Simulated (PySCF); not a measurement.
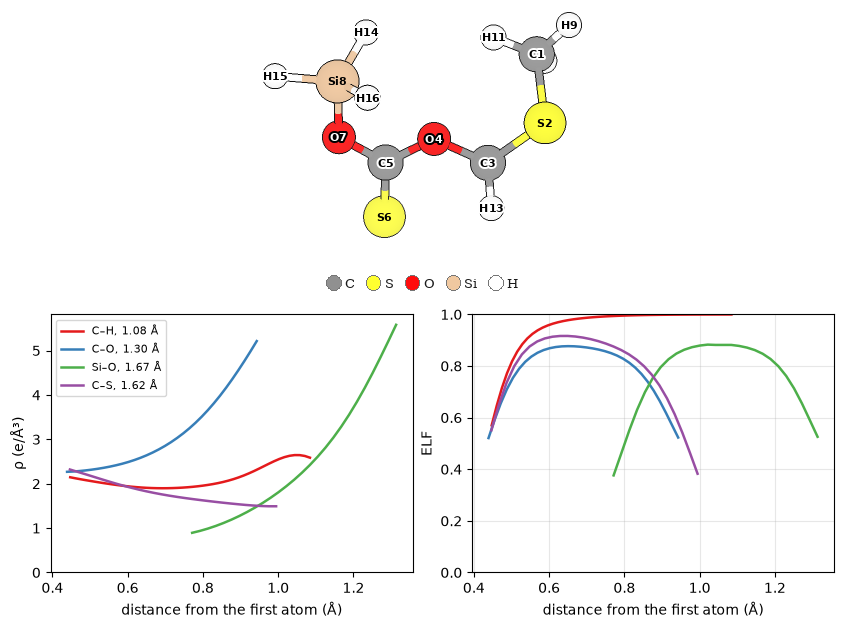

Figure. C3H8O2S2Si. Electron density and ELF along straight lines between neighbouring atoms. The curves leave out the atomic cores. The structure is drawn too.

Geometry: GFN2-xTB.

Computed with PBE0/pcSseg-1, SCF density, gas phase, non-relativistic in PySCF 2.14.0.

```json
{"atom": "C", "x (Å)": "-2.2851", "y (Å)": "0.9037", "z (Å)": "0.7627"}
{"atom": "S", "x (Å)": "-2.4034", "y (Å)": "-0.2832", "z (Å)": "-0.6064"}
{"atom": "C", "x (Å)": "-0.9894", "y (Å)": "-1.3206", "z (Å)": "-0.1949"}
{"atom": "O", "x (Å)": "0.1898", "y (Å)": "-0.5639", "z (Å)": "-0.3976"}
{"atom": "C", "x (Å)": "1.3665", "y (Å)": "-1.1509", "z (Å)": "-0.1522"}
{"atom": "S", "x (Å)": "1.5266", "y (Å)": "-2.6765", "z (Å)": "0.3800"}
{"atom": "O", "x (Å)": "2.3774", "y (Å)": "-0.3648", "z (Å)": "-0.3796"}
{"atom": "Si", "x (Å)": "2.2719", "y (Å)": "1.2107", "z (Å)": "-0.9163"}
{"atom": "H", "x (Å)": "-3.0921", "y (Å)": "1.6160", "z (Å)": "0.6311"}
{"atom": "H", "x (Å)": "-2.3998", "y (Å)": "0.3780", "z (Å)": "1.7062"}
{"atom": "H", "x (Å)": "-1.3272", "y (Å)": "1.4119", "z (Å)": "0.7114"}
{"atom": "H", "x (Å)": "-1.0499", "y (Å)": "-1.6557", "z (Å)": "0.8463"}
{"atom": "H", "x (Å)": "-1.0080", "y (Å)": "-2.1907", "z (Å)": "-0.8575"}
{"atom": "H", "x (Å)": "1.5669", "y (Å)": "1.9847", "z (Å)": "0.1027"}
{"atom": "H", "x (Å)": "3.6954", "y (Å)": "1.4791", "z (Å)": "-1.0010"}
{"atom": "H", "x (Å)": "1.5529", "y (Å)": "1.2309", "z (Å)": "-2.1837"}
```

> What can be read from the curves?

C–H (1.08 Å): the density is about 2 e/Å³ at the midpoint; the ELF climbs to about 1 towards the hydrogen, as it does in any bond to H; a covalent bond by its length.
C–O (1.30 Å): ρ is about 2.6 e/Å³ halfway; the ELF peaks at about 0.90 between the atoms (a polar covalent bond).
Si–O (1.67 Å): ρ at the midpoint is about 1 e/Å³; the ELF peaks at about 0.90 between the atoms: a polar covalent bond.
C–S (1.62 Å): ρ is about 1.6 e/Å³ halfway; the ELF peaks at about 0.90 between the atoms; localised, covalent bonding.

Time and hardware: the PBE0/pcSseg-1 NMR shielding run behind this (16 atoms in its input) took 78 s on one thread of Arm Neoverse N1, with a peak memory of 0.92 GiB. The host was shared with other jobs, which can slow a run.
